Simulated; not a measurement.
**AlBGeH6OSi: density, localisation and related maps**

The calculation's input:

```
crystal:
  periodic: [false, false, false]
  atoms:
    - {symbol: Ge, position_ang: [-1.175569, 0.802749, -1.489829]}
    - {symbol: Si, position_ang: [0.754316, 0.264058, -0.187038]}
    - {symbol: B, position_ang: [0.778166, -1.651537, 0.443874]}
    - {symbol: Al, position_ang: [0.617179, -0.568374, 2.301068]}
    - {symbol: O, position_ang: [0.639662, 0.892398, 1.363687]}
    - {symbol: H, position_ang: [-1.435675, 2.319152, -1.525408]}
    - {symbol: H, position_ang: [-2.427657, 0.125260, -0.900047]}
    - {symbol: H, position_ang: [-1.000427, 0.298219, -2.933190]}
    - {symbol: H, position_ang: [1.975631, 0.763154, -0.886375]}
    - {symbol: H, position_ang: [0.816786, -2.734299, -0.046902]}
    - {symbol: H, position_ang: [0.523189, -0.567879, 3.880759]}
basis:
  gaussian: {orbitals: def2-TZVPP}
hamiltonian: {xc: pbe0, dispersion: d4}
output: {orbitals: {seedname: orbitals}}
```

Command:

```sh
dft run in.yaml --threads 4 --pin off --events-out ev --progress --plain --max-ram 10444MiB
```

Geometry: PBE0-D4/def2-TZVP.

Level of theory: RKS PBE0-D4/def2-TZVPP.

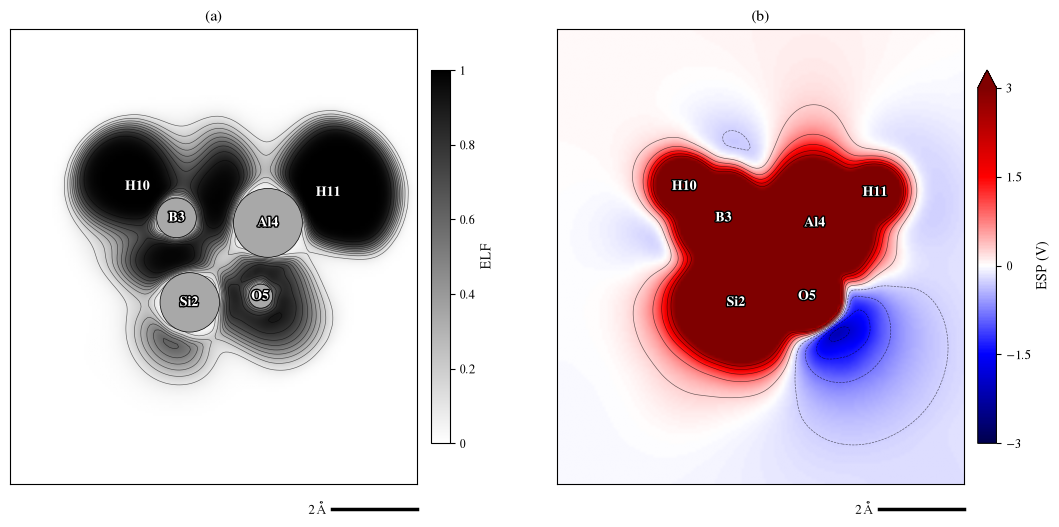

Figure 1. (a) ELF; (b) molecular electrostatic potential on the plane of atoms Al4, B3 and H10. Grey discs cover the atomic cores in the ELF map.

**What do the fields say about this system?**

The plane passes through Si, B, Al, O and H nuclei.
Si–O (1.68 Å): the ELF peaks at about 0.85 between the atoms, as expected for a polar covalent bond.
Al–O (1.74 Å): the ELF peaks at about 0.85 in the valence shell of O, 0.6 Å from its nucleus, and is about 0.50 at the midpoint.
Si–B (2.02 Å): the ELF peaks at about 0.95 between the atoms: localised, covalent bonding.
Al–B (2.16 Å): the ELF peaks at about 0.95 between the atoms (a covalent bond).
Al–Si (2.63 Å): the ELF is about 0.30 at the midpoint.
The ELF also peaks beside O5, away from the bonds: lone-pair regions.
In this plane, outside the dense part of the molecule, the potential is most negative (−2.1 V) near O5.

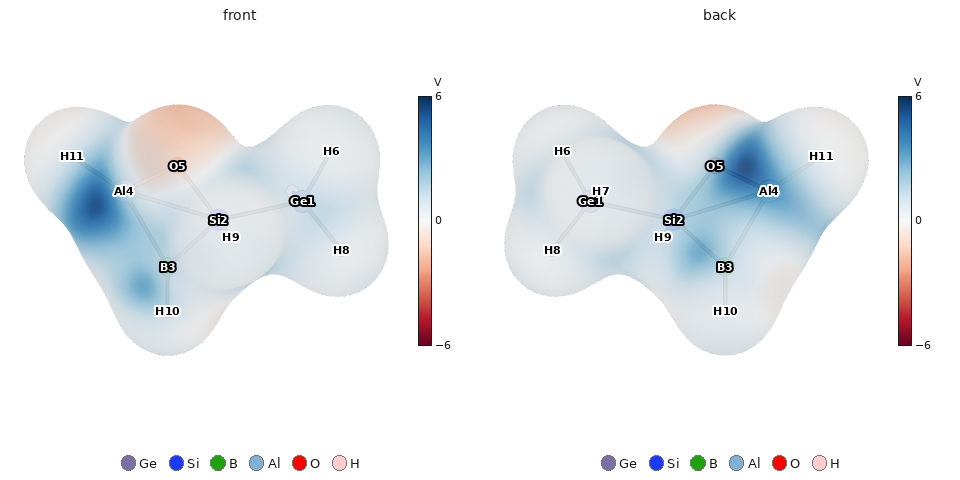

Figure 2. The molecular electrostatic potential painted on the density surface at 0.004 e/bohr³, seen from the front and from behind; red is negative and blue positive.

**Where is the surface potential most negative and most positive?**

The most negative region (about −1.6 V) lies over O5, the most positive (about +5.1 V) over Al4. O5 is a likely acceptor of a hydrogen bond.

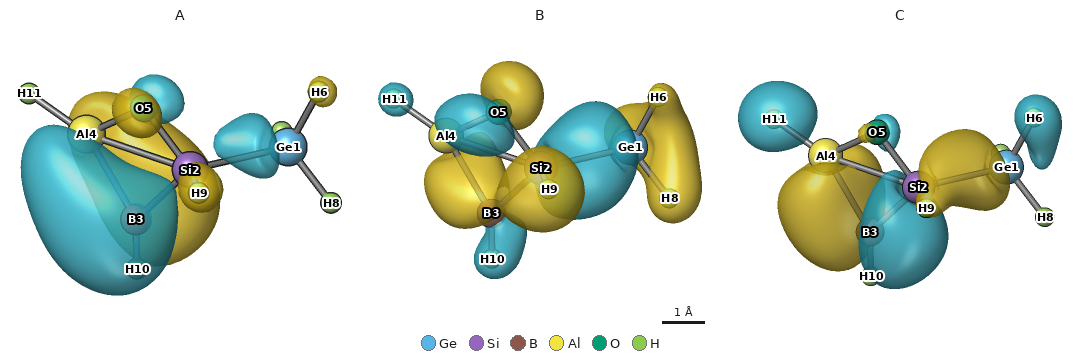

Figure 3. Three frontier orbitals at ±0.08 Å⁻³ᐟ² (yellow and cyan are the two phases), in no order.

**Which picture is the HOMO−1, the HOMO and the LUMO?**

B is the HOMO−1 (−7.86 eV). Its weight (Hirshfeld) is mainly on Ge1 (about 25 %), Si2 (about 20 %), O5 (about 20 %), H9 (about 10 %), B3 (about 10 %) and Al4 (about 5 %). C is the HOMO (−6.67 eV). It lies mainly on B3 (about 35 %), Al4 (about 20 %), Si2 (about 20 %), Ge1 (about 10 %) and H11 (about 5 %). A is the LUMO (−3.30 eV). Its weight (Hirshfeld) is mainly on B3 (about 50 %), Al4 (about 25 %) and Si2 (about 10 %).

**What is the HOMO–LUMO gap?**

3.37 eV between the orbital energies.

Timing: the PBE0-D4/def2-TZVPP single point behind this (11 atoms in its input) needed 6.5 s (wall time) on 4 threads of AMD EPYC 7R43. The host was shared, and the program was a development build.
